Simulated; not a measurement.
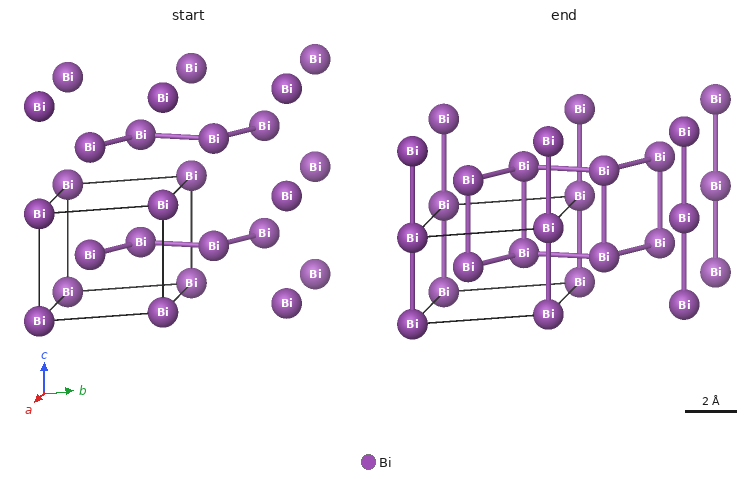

The structure of a crystal of Bi (built on the Hg_191 type) (coarse preliminary run) before (left) and after (right) a relaxation, at one scale.

A ball-and-stick model of the cell of the calculation, repeated 1 × 2 × 2 with one cell outlined, seen slightly off an axis.

Case: Hg type (P6/mmm, No. 191).

These are results of DFT PBE, scalar-relativistic, plane waves, PAW, not measurements. Settings: plane-wave cutoff 420 eV; k-point mesh 6 × 6 × 4; occupations gaussian; smearing width 0.1 eV; no spin polarisation; cell and atoms relaxed; force threshold 0.04 eV/Å; at most 70 steps.

### Describe what moved and what it gained.

No atom moves by more than 0.005 Å relative to the cell. The volume changes by −2.9 %, with a = b 5.115 → 5.619 Å (+9.8 %), c 4.360 → 3.510 Å (−19.5 %). Near-neighbour distances that change, for instance: Bi–Bi 4.360 → 3.510 Å, Bi–Bi 2.953 → 3.244 Å. The space group stays P6/mmm (No. 191). After 6 accepted moves (8 points after the start) the energy has fallen by 205 meV per atom. All forces vanish by symmetry, so only the cell relaxes. Pressure: 4.17 GPa at the start and 0.03 GPa at the end. The line search rejected the trial step at point 5 of the run. The SCF was repeated once at an unchanged geometry on a basis and grid sized afresh for the cell, which shifted the energy by 0.7 meV per atom at most. The run took about 40 core-seconds on a shared host.
